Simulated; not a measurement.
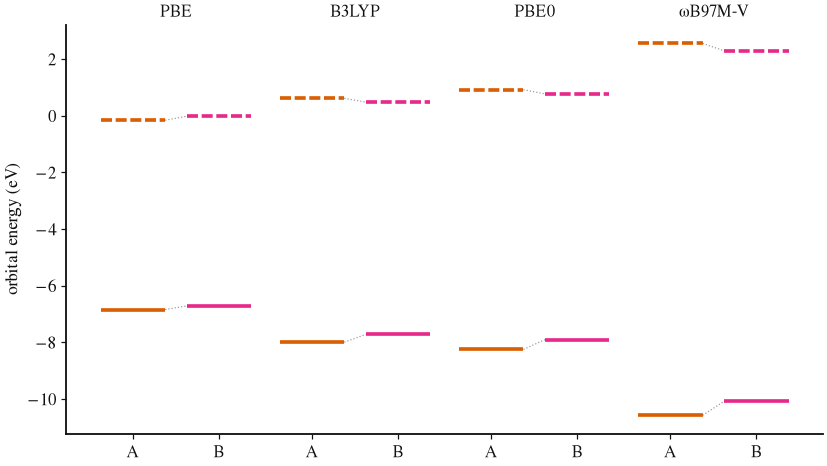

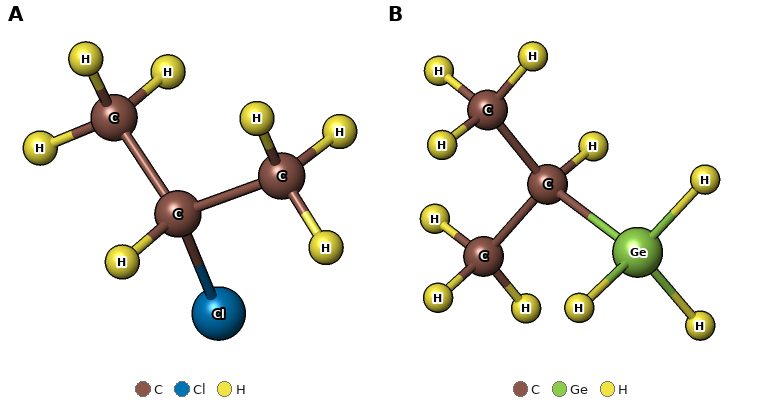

One change: A, C₃H₇Cl (SMILES CC(C)Cl), becomes B, C₃H₁₀Ge (SMILES C[CH](C)[GeH3]). Cl on C is replaced by GeH₃. HOMO (solid) and LUMO (dashed) computed in def2-TZVPP at PBE0-D4/def2-TZVP geometries, both minima by their frequencies, gas phase. Empty levels above zero depend strongly on the basis.

**What does the change do to HOMO and LUMO?**

PBE: the HOMO rises by 0.13 eV, the LUMO rises by 0.14 eV, and the separation goes from 6.68 to 6.70 eV. B3LYP: the HOMO rises by 0.28 eV, the LUMO falls by 0.14 eV, and the separation goes from 8.61 to 8.20 eV. PBE0: the HOMO rises by 0.35 eV, the LUMO falls by 0.15 eV, and the separation goes from 9.17 to 8.67 eV. ωB97M-V: the HOMO rises by 0.50 eV, the LUMO falls by 0.26 eV, and the separation goes from 13.13 to 12.37 eV.

**Do the functionals agree on the effect?**

Not on every direction; the HOMO shift lies between 0.13 and 0.50 eV and the LUMO shift between −0.26 and 0.14 eV, while the separations themselves differ by up to 6.4 eV between functionals.
